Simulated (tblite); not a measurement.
**C4H10O4Si: frequency calculation**

System: C4H10O4Si, SMILES CO[SiH](OC)OC.[C-]#[O+].
Method: GFN2-xTB harmonic vibrations, gas phase (tblite 0.8.0).

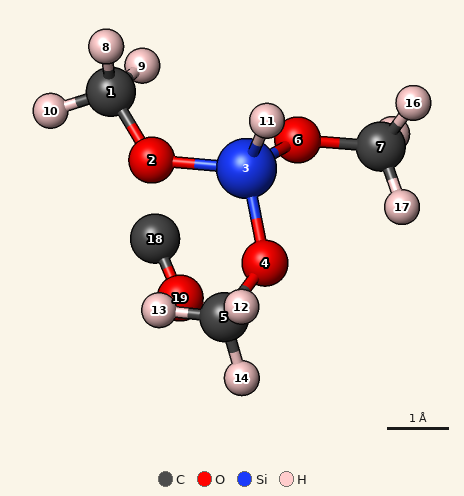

**Figure 1.** The structure as given in the input (ball-and-stick view, seen at a tilt; atoms are numbered from 1 in the order of the input). Bond lengths as drawn: C–H 1.09 Å, C–O 1.13 to 1.40 Å, H–Si 1.46 Å and O–Si 1.62 Å.

Summary:

```csv
quantity,value
outcome,converged
total energy,−862.8232 eV
zero-point energy,86.8240 kcal/mol
hardware,"1 CPU thread, shared host"
wall time,0.72 s
peak memory,0.3 GiB
```

Input:
```
{"job": {"kind": "ir", "xc": "GFN2-xTB", "basis": "xTB"}, "charge": 0, "multiplicity": 1}
C      2.251216    -1.192249     0.617289
O      0.857589    -1.096714     0.512206
Si    -0.005469    -0.049893    -0.370197
O     -1.554608    -0.205796     0.067781
C     -2.321550    -1.373691     0.135518
O      0.471597     1.440022     0.038592
C     -0.104268     2.661908    -0.323422
H      2.677293    -1.563630    -0.317228
H      2.685293    -0.219151     0.846252
H      2.474894    -1.889843     1.424345
H      0.164227    -0.293291    -1.803494
H     -2.615803    -1.691695    -0.867259
H     -1.760108    -2.178972     0.611151
H     -3.214450    -1.151992     0.721257
H      0.332395     3.436605     0.307882
H      0.108438     2.886574    -1.370993
H     -1.185391     2.638653    -0.180933
C      0.504408     0.105966     3.029689
O     -0.622627     0.074273     3.050080
```

The first line tells a small driver script what to run in tblite; the rest is the geometry in Å.

Run as:
```bash
OMP_NUM_THREADS=1 python <driver script> task.json out
```

Log:
```
mode    cm-1     km/mol
  1     -15.7      0.18
  2      32.5      0.71
  3      40.3      0.43
  4      64.9      1.87
  5      68.9      3.62
  6      75.3      1.09
  7      82.8      0.89
  8      86.9      5.49
  9      88.8      7.08
 10      92.7      0.32
 11     106.7      1.71
 12     153.3      0.34
 13     155.1      0.68
 14     209.8      0.10
 15     328.5     74.12
 16     333.5     20.83
 17     335.7     26.55
 18     705.8    109.89
 19     734.4     69.63
 20     736.9     70.00
 21     822.8    205.12
 22     825.5    205.64
 23    1130.7     13.21
 24    1132.1      8.33
 25    1133.2      3.58
 26    1139.8    153.50
 27    1141.0    136.20
 28    1141.7      8.57
 29    1158.7    207.92
 30    1161.6    245.65
 31    1173.9     19.46
 32    1406.6      0.21
 33    1410.3      1.23
 34    1411.3      0.99
 35    1472.3      4.05
 36    1476.2      3.48
 37    1477.0      3.90
 38    1480.4      5.38
 39    1485.9      3.77
 40    1486.5      1.82
 41    2216.3     29.92
 42    2247.5    261.71
 43    2950.9     28.32
 44    2951.8     37.39
 45    2953.5     72.29
 46    2974.6     26.86
 47    2975.8     40.04
 48    2984.8     45.44
 49    2985.3     20.41
 50    2985.6     15.36
 51    2992.0     25.12
ZPE 363.273  H(298)-E 405.818  G(298)-E 253.198 kJ/mol  S 511.89 J/(mol K)
```

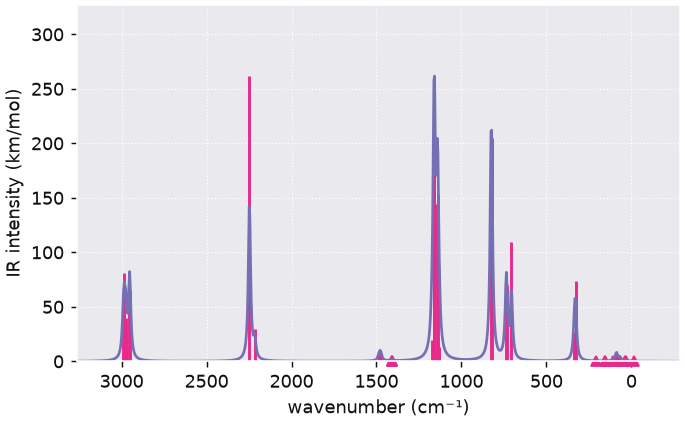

**Figure 2.** Harmonic infrared spectrum, unscaled: sticks (degenerate modes added up, dark ones marked on the axis) with a Lorentzian envelope of 16 cm⁻¹ full width, scaled to the tallest stick; imaginary modes are drawn at negative wavenumbers. 51 modes from 16i to 2992 cm⁻¹, 1 imaginary beyond 8i (16i cm⁻¹): not a clean minimum; so soft a mode can be a shallow saddle, an incomplete relaxation or noise of the force constants. The strongest line is at 2248 cm⁻¹ (262 km/mol).

Hardware: one thread of Arm Neoverse V2. The machine was shared with other jobs.
